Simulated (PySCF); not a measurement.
# Run report: Tl, atomic calculation

- system: Tl, configuration 1s2 2s2 2p6 3s2 3p6 3d10 4s2 4p6 4d10 4f14 5s2 5p6 5d10 6s1 6p1 7s1, multiplicity 4.
- method: unrestricted r2SCAN, aug-cc-pVQZ-PP with ECP60, scalar-relativistic core potential (PySCF)

### The input
```python
from pyscf import gto, scf, dft, mp, cc
mol = gto.M(atom="Tl 0 0 0", charge=0, spin=3, symmetry="D2h",
            basis="aug-cc-pVQZ-PP",
            ecp="aug-cc-pVQZ-PP")
mf = dft.UKS(mol, xc="R2SCAN")
mf.irrep_nelec = {'Ag': (5, 3), 'B1g': (1, 1), 'B2g': (1, 1), 'B3g': (1, 1), 'B1u': (1, 1), 'B2u': (2, 1), 'B3u': (1, 1)}
mf.kernel()
```

The script is an equivalent of what the driver set up; the driver started from orbitals of its own, so the log can be shorter than this script's would be, and it computed the properties (radii, ⟨L²⟩, response) afterwards. It held the occupations shell by shell, which the script's counts by irreducible representation don't always enforce.

### Output (extracts)
```
damping factor = 0
level_shift factor = 0
DIIS = <class 'pyscf.scf.diis.CDIIS'>
diis_start_cycle = 1
diis_space = 10
diis_damp = 0
SCF conv_tol = 1e-09
SCF conv_tol_grad = None
number electrons alpha = 12  beta = 9
XC functionals = R2SCAN
    J. W. Furness, A. D. Kaplan, J. Ning, J. P. Perdew, and J. Sun.,  J. Phys. Chem. Lett. 11, 8208-8215 (2020)
    J. W. Furness, A. D. Kaplan, J. Ning, J. P. Perdew, and J. Sun.,  J. Phys. Chem. Lett. 11, 9248-9248 (2020)
    J. W. Furness, A. D. Kaplan, J. Ning, J. P. Perdew, and J. Sun.,  J. Phys. Chem. Lett. 11, 8208-8215 (2020)
    J. W. Furness, A. D. Kaplan, J. Ning, J. P. Perdew, and J. Sun.,  J. Phys. Chem. Lett. 11, 9248-9248 (2020)
cycle= 1 E= -172.227265599834  delta_E= -0.00896  |g|= 0.0116  |ddm|= 0.845
cycle= 2 E= -172.227379818452  delta_E= -0.000114  |g|= 0.00671  |ddm|= 0.113
cycle= 3 E= -172.227402358987  delta_E= -2.25e-05  |g|= 0.00179  |ddm|= 0.0328
cycle= 4 E= -172.227409088713  delta_E= -6.73e-06  |g|= 0.000352  |ddm|= 0.0324
cycle= 5 E= -172.227410178177  delta_E= -1.09e-06  |g|= 8.76e-05  |ddm|= 0.0135
cycle= 6 E= -172.227410260067  delta_E= -8.19e-08  |g|= 1.33e-05  |ddm|= 0.00373
cycle= 7 E= -172.22741026119  delta_E= -1.12e-09  |g|= 2.41e-06  |ddm|= 0.000297
cycle= 8 E= -172.227410261211  delta_E= -2.1e-11  |g|= 3.29e-07  |ddm|= 7.99e-05
converged SCF energy = -172.227410261211  <S^2> = 3.7536973  2S+1 = 4.0018482
```

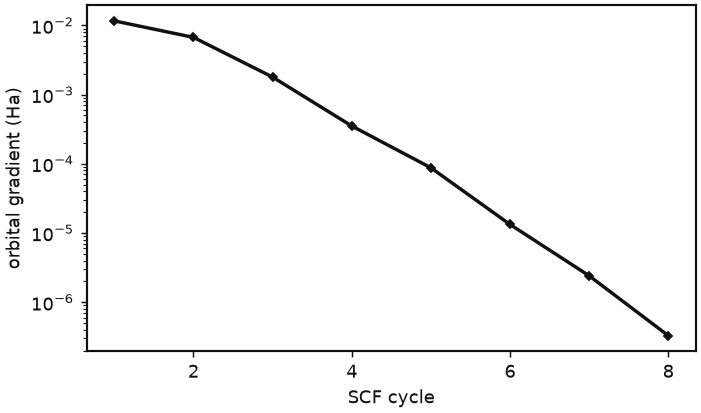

*Convergence: orbital gradient against the SCF cycle.*

The residual falls at every step. It goes from 0.012 to 3.3×10⁻⁷ in 8 steps.

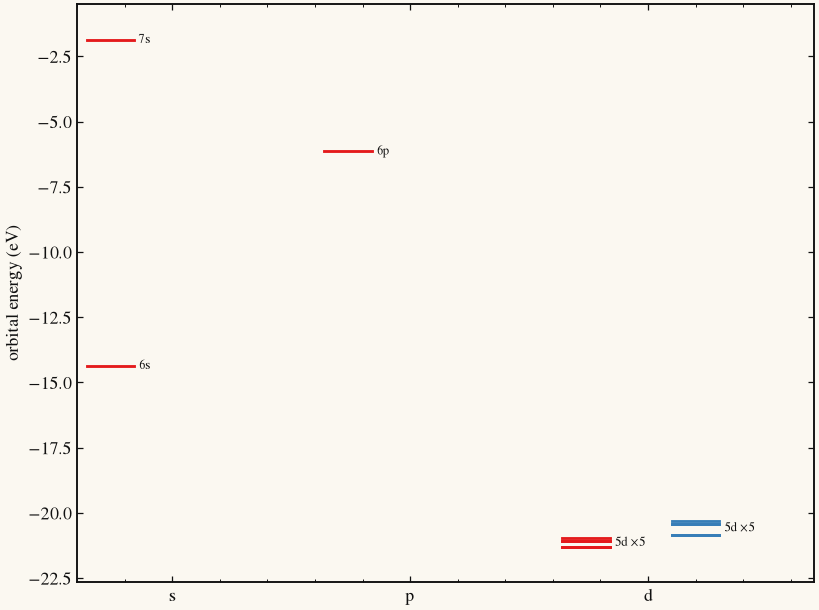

*Orbital energies of the mean field, from the top down to −21.3 eV, by angular momentum, α spin at the left of each column and β at the right; ×n counts the orbitals under one label. Empty levels that the record names by l alone aren't drawn.*

The highest filled orbital is 7s α at −1.87 eV, the lowest empty one s β at −11.9 eV.

### Summary

| quantity | value |
| --- | --- |
| outcome | converged |
| total energy (valence electrons, under a core potential) | −172.227410 hartree |
| ⟨S²⟩ | 3.754 |
| ⟨L²⟩ | 2.06 |
| SCF iterations | 8 |
| hardware | 1 CPU thread, shared host |
| CPU time | 5.4 s (integrals apart) |

### Remarks

The driver held the occupations shell by shell, and empty p levels lie below the filled 7s. This is not the ground configuration of the species.
